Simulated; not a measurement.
# VCrB2: a trial structure relaxed

Aim: relax a trial structure of VCrB2 and see where it ends.

Program: an electronic-structure code. Level of theory: DFT PBE, scalar-relativistic, plane waves, PAW. These are calculated values, not measurements.

**1. The structure to begin with**

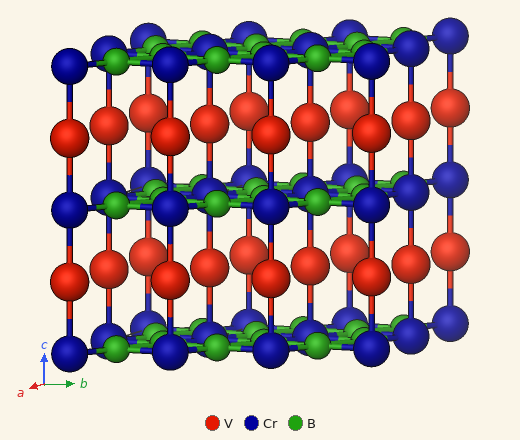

Start, viewed slightly off an axis; vanadium red, chromium blue, boron green. 2×3×2 cells are drawn. Atoms on the faces are drawn again on the opposite ones.

Coordinates:

```xyz
4
Lattice="3.1893 0.0000 0.0000 -1.5946 2.7620 0.0000 0.0000 0.0000 4.5609" Properties=species:S:1:pos:R:3 pbc="T T T"
V     0.0000    0.0000    2.2805
Cr    0.0000    0.0000    0.0000
B     0.0000    1.8413    0.0000
B     1.5946    0.9207    0.0000
```

A structure generator made this guess: random cell by space group and Wyckoff sites (P6/mmm, No. 191). Lengths come from tabulated atomic sizes and are only a guess.

**2. Probe: one point on a coarse mesh**

Contents of input.yaml:

```yaml
crystal:
  lattice:
    - [3.18927232, 0.0, 0.0]
    - [-1.59463616, 2.76199085, 0.0]
    - [0.0, 0.0, 4.56090003]
  atoms:
    - { symbol: V, position: [0.0, 0.0, 0.5], spin: -2.0 }
    - { symbol: Cr, position: [0.0, 0.0, 0.0], spin: 3.0 }
    - { symbol: B, position: [0.33333333, 0.66666667, 0.0] }
    - { symbol: B, position: [0.66666667, 0.33333333, 0.0] }
basis:
  ecutwfc: 420
kpoints:
  mp_grid: { grid: [6, 6, 4] }
hamiltonian:
  xc: pbe
scf:
  occupations: { method: gaussian, width: 0.1 }
  lower_state_search: "off"
output:
  forces: true
  stress: true
  eigenvalues: true
  populations: true
magnetization:
  spin_polarized: true
```

Started as:

```
> dft run input.yaml --threads 1 --pin off --max-ram 2560MiB --backend cpu --events-out ev --progress --plain --runs-dir out
```

Log, shortened:

```text
[...]
SCF converged after 25 iterations
Magnetization: -0.9413 μB (16.0294 up, 16.9706 down)
Absolute magnetization: 1.9602 μB (∫|ρ↑−ρ↓|, with the PAW one-centre terms)
Spin contamination: 0.3279 ħ² per cell (⟨S²⟩ above its minimum at these occupations)
Per-site moments (μB) at R_I (Å): [(-1.117931007033636, 0.9406856311875), (0.34546925823786384, 0.7595474835721483), (0.018314911701923255, 0.7595474835721483), (0.018314911701923148, 0.7595474835721484)]
Free energy (F): -6595.870394 eV
[...]
E sigma→0 (E₀):  -6595.858287 eV
Entropy (-TS):   -0.024214 eV (-6.053 meV/atom)
Fermi energy:    14.999234 eV
[...]
--- Forces (eV/Å), atoms counted from 1 ---
  atom   1  V     -0.00000000    -0.00000000     0.00000000
  atom   2  Cr    -0.00000000     0.00000000     0.00000000
  atom   3  B     -0.00000000     0.00000000     0.00000000
  atom   4  B     -0.00000000    -0.00000000    -0.00000000
[...]
--- Stress (GPa, compression-positive) ---
       69.798196      -0.000000      -0.000000
       -0.000000      69.798196       0.000000
       -0.000000       0.000000       5.939104
  P = ⅓ Tr σ = 48.5118 GPa (485.118 kbar)
--- Band table (eV; the first three rows and the last of 42) ---
[... band rows left out ...]
[...]
--- Löwdin populations: 4 sites ---
  site symbol       q [e]    m [muB]
     0      V     12.4481    -1.4786
     1     Cr     13.9203     0.4784
     2      B      3.2406     0.0436
     3      B      3.2406     0.0436
  spilling = 0.004555 (of n_electrons = 33.000000)
```

It took 6.1 s on 1 thread of Intel Xeon at 2.70GHz, shared host; peak memory 0.36 GiB.

Per atom:

```csv
atom,moment in the atom's sphere (μB),Löwdin electrons
V1,-1.12,12.45
Cr2,0.35,13.92
B3,0.02,3.24
B4,0.02,3.24
```

The Löwdin counts miss 0.15 of the 33 electrons, which the atomic orbitals do not span, so they are no charges.

The probe gives pressure 48.5 GPa, largest force 0.00 eV/Å, gap on this mesh none (metal). A cheap, loose relaxation comes first.

(Continued in part 2 of 3.)
